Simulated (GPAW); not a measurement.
# Work function of CrSi2As4 monolayer at several levels, part 3 of 3

Aim: the work function of both faces of CrSi2As4 monolayer, and its spread over functionals and bases.

GPAW 26.7.0; GPAW, PAW setups; layer in a repeated cell with vacuum, relaxation of atoms and in-plane cell (the session's first sound run).

So far, upper work function (eV): step 3 (plane waves, PBE) 4.75; step 6 (OptPBE vdW: xc = "optPBE-vdW", GPAW, PAW setups, GPAW) 4.97; step 7 (self-consistent run: xc = "revPBE") 4.65; step 8 (self-consistent run: xc = "vdW-DF2", GPAW, PAW setups, GPAW) 5.13; step 9 (real-space grid: mode = "fd", PBE, GPAW) 4.75.

**10. Atomic orbitals: mode = "lcao"**

Level of this step: GPAW, PAW setups; slab in vacuum (GPAW).

Atom-centred orbitals end a few angstrom from the surface, which tests how much the density's tail matters.

The input, run.py:

```python
import json
import numpy as np
from ase import Atoms
from gpaw import GPAW

slab = Atoms(
    ['As', 'Si', 'As', 'Cr', 'As', 'Si', 'As'],
    positions=[
        [0.00000, 0.00000, 9.00000],
        [0.00000, 2.06194, 10.14505],
        [-0.00000, 2.06194, 12.53175],
        [-0.00000, -0.00000, 13.93291],
        [-0.00000, 2.06194, 15.33408],
        [-0.00000, 2.06194, 17.72078],
        [0.00000, 0.00000, 18.86583]],
    cell=[[3.5714, 0.0, 0.0], [-1.7857, 3.09292, 0.0], [0.0, 0.0, 27.8658]],
    pbc=[True, True, False])

slab.calc = GPAW(mode='lcao', basis='dzp', h=0.18, xc='PBE', kpts={'size': (9, 9, 1), 'gamma': True},
                 occupations={'name': 'fermi-dirac', 'width': 0.05}, nbands='120%',
                 convergence={'density': 1e-05}, maxiter=200,
                 poissonsolver={'dipolelayer': 'xy'},
                 symmetry={'tolerance': 1e-3}, txt='slab.txt')
result = {}
energy = slab.get_potential_energy()
fermi = slab.calc.get_fermi_level()
v = slab.calc.get_electrostatic_potential().mean((0, 1)) - fermi
n = slab.calc.get_pseudo_density().mean((0, 1))
L = slab.cell[2, 2]
z = np.arange(len(v)) * L / len(v)
low, high = slab.positions[:, 2].min(), slab.positions[:, 2].max()
below, above = np.interp([low - 6.8, high + 6.8], z, v)
slopes = [np.interp(x, z, np.gradient(v, z)) for x in (low - 6.8, high + 6.8)]
eps = np.array([[slab.calc.get_eigenvalues(k, s) for k in range(len(slab.calc.get_ibz_k_points()))]
                for s in range(slab.calc.get_number_of_spins())]) - fermi
top, bottom = eps[eps < 0].max(), eps[eps > 0].min()
dipole = slab.get_dipole_moment()[2]
print(f'energy {energy:.4f} eV, Fermi level {fermi:.4f} eV, dipole {dipole:.5f} e A')
print(f'potential 6.8 A off the faces, from the Fermi level: lower {below:.4f} eV, upper {above:.4f} eV')
print(f'slope of the potential there: lower {slopes[0]:.5f}, upper {slopes[1]:.5f} eV/A')
print(f'nearest levels on the mesh: {top:.4f} and {bottom:.4f} eV')
print('magnetic moment', round(slab.get_magnetic_moment(), 3))
result.update(energy=energy, fermi=fermi, dipole=dipole, below=below, above=above, slopes=slopes, edges=[top, bottom],
              z=z.tolist(), v=v.tolist(), n=n.tolist(), positions=slab.positions.tolist(),
              forces=slab.get_forces(apply_constraint=False).tolist(), moments=slab.get_magnetic_moments().tolist())
json.dump(result, open('result.json', 'w'))
```

Run with:

```bash
> OMP_NUM_THREADS=1 OPENBLAS_NUM_THREADS=1 python run.py
```

Output:

```text
energy -37.9228 eV, Fermi level -4.5697 eV, dipole 0.00059 e A
potential 6.8 A off the faces, from the Fermi level: lower 4.5745 eV, upper 4.5650 eV
slope of the potential there: lower -0.00000, upper -0.00000 eV/A
nearest levels on the mesh: -0.1608 and 0.1415 eV
magnetic moment 0.0
```

Run time: 70 s. Hardware: 1 thread of Arm Neoverse V2, shared host; peak memory 0.32 GiB.

This step gave:

```
dipole along the normal                    : 5.95e-4 e·Å
levels nearest the Fermi level on the mesh : -0.1608, 0.1415 eV from the Fermi level
upper work function                        : 4.565 eV
lower work function                        : 4.574 eV
```

The electrostatic potential energy of an electron (without an applied field's), less the Fermi level, planar mean oscillates, so the rows of the table below give means over windows of 2.5 Å about each position, cut where the curve ends. Its maxima inside the range that stand out by 2 % of the span (Å: eV): 9.6: -9.62, 11.3: 1.75, 13.2: -5.23, 14.6: -5.24, 16.5: 1.74, 18.2: -9.62. Its minima: 9.0: -15.1, 10.1: -11.9, 12.5: -13.6, 13.9: -11.4, 15.4: -13.6, 17.8: -11.9, 18.8: -15.1.

Electrostatic potential energy of an electron (without an applied field's), less the Fermi level, planar mean against z; means over each step:

```
z (Å)  electrostatic potential energy of an electron (without an applied field's), less the Fermi level, planar mean (eV)
  0.0                                                                                                                4.57
  2.5                                                                                                                4.57
  5.0                                                                                                                4.57
  7.5                                                                                                                1.93
 10.0                                                                                                               -8.60
 12.5                                                                                                               -6.12
 15.0                                                                                                               -7.95
 17.5                                                                                                               -6.35
 20.0                                                                                                              -0.791
 22.5                                                                                                                4.56
 25.0                                                                                                                4.56
 27.5                                                                                                                4.56
```

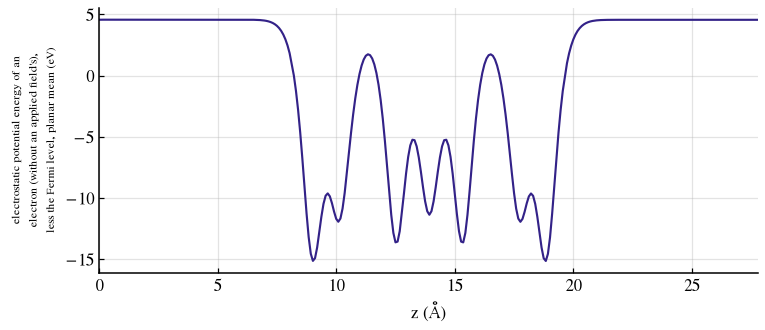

Electrostatic potential energy of an electron (without an applied field's), less the Fermi level, planar mean against z.

The upper face's work function is 4.565 eV, against 4.749 eV in the first plane-wave PBE run at this geometry.

**11. All levels side by side**

Times are for 1 thread of Arm Neoverse V2, shared host. The series side by side:

```
no.         run  upper work function (eV)  lower work function (eV)     time  memory (GiB)
  1          pw                     4.749                     4.758     58 s          0.25
  2        RPBE                     4.646                     4.655     57 s          0.25
  3         LDA                     5.014                     5.023     72 s          0.25
  4  optPBE vdW                     4.973                     4.982     67 s          0.47
  5      revPBE                     4.648                     4.657     57 s          0.25
  6     vdW DF2                     5.128                     5.137     79 s          0.47
  7          fd                     4.752                     4.762  4.2 min          0.66
  8        lcao                     4.565                     4.574     70 s          0.32
```

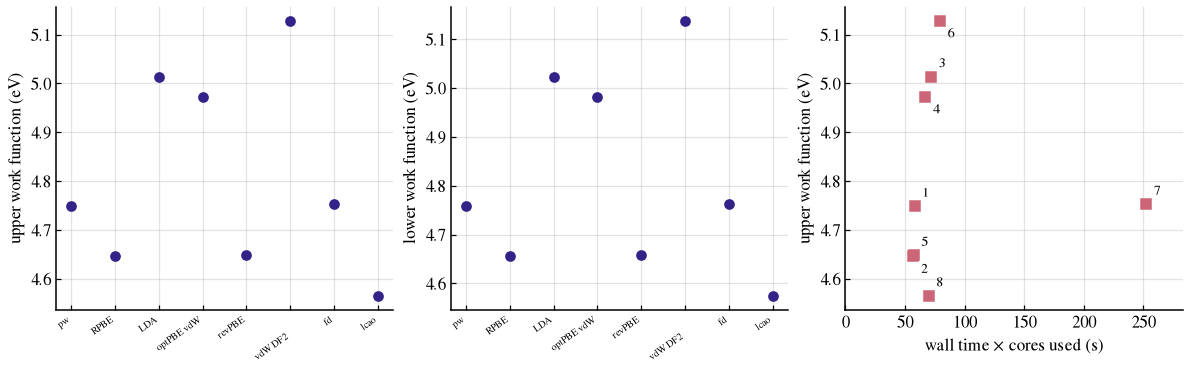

The series as plots; the last panel sets the first result against cost, with the runs numbered as in the table.

**12. Side by side**

Results and costs are gathered.

This step: comparison of work functions, dipole and cost (GPAW 26.7.0).

Ladder, by row:

```
      step  code  work function, upper (eV)  work function, lower (eV)  dipole (e Å)  wall time (s)  peak memory (GiB)  threads
        pw  GPAW                      4.749                      4.758       5.79e-4          58.18               0.25        1
      RPBE  GPAW                      4.646                      4.655       5.79e-4          56.94               0.25        1
       LDA  GPAW                      5.014                      5.023       5.79e-4          71.88               0.25        1
optPBE-vdW  GPAW                      4.973                      4.982       5.79e-4          66.74               0.47        1
    revPBE  GPAW                      4.648                      4.657       5.79e-4          57.44               0.25        1
   vdW-DF2  GPAW                      5.128                      5.137       5.81e-4          79.18               0.47        1
        fd  GPAW                      4.752                      4.762       5.94e-4          252.6               0.66        1
      lcao  GPAW                      4.565                      4.574       5.95e-4          69.89               0.32        1
```

**13. Summary of results**

```
work function, upper and lower face : 4.749 and 4.758 eV
dipole along the normal             : 5.8e-4 e Å
```

With plane waves and PBE the work function is 4.75 eV on the upper face and 4.76 eV on the lower. Over the sound runs of the table the upper face's work function spans 4.565 (lcao) to 5.128 eV (vdW-DF2). Atomic orbitals miss the plane-wave value by -0.18 eV, since they describe the tail of the density in the vacuum poorly. The small printed dipole stands for a step of -9.5 meV from the lower to the upper face, and the probes find -9.5 meV; values this small are near the numerical noise of both. The runs had no spin polarisation, so a magnetic state, which thin layers of d-metal atoms can have, wasn't tested. The layer's cell and atoms come from the relaxation; spin-orbit coupling and temperature are left out.

[Logs are printed without paths, hosts, clocks, repeated set-up lines and the standing remarks that a program may print on its own settings, such as how far it seeks lower states.]

[Hosts, paths, dates, database ids (printed as entryN), source tags and the programs' standing remarks are cut or masked in the printed files.]
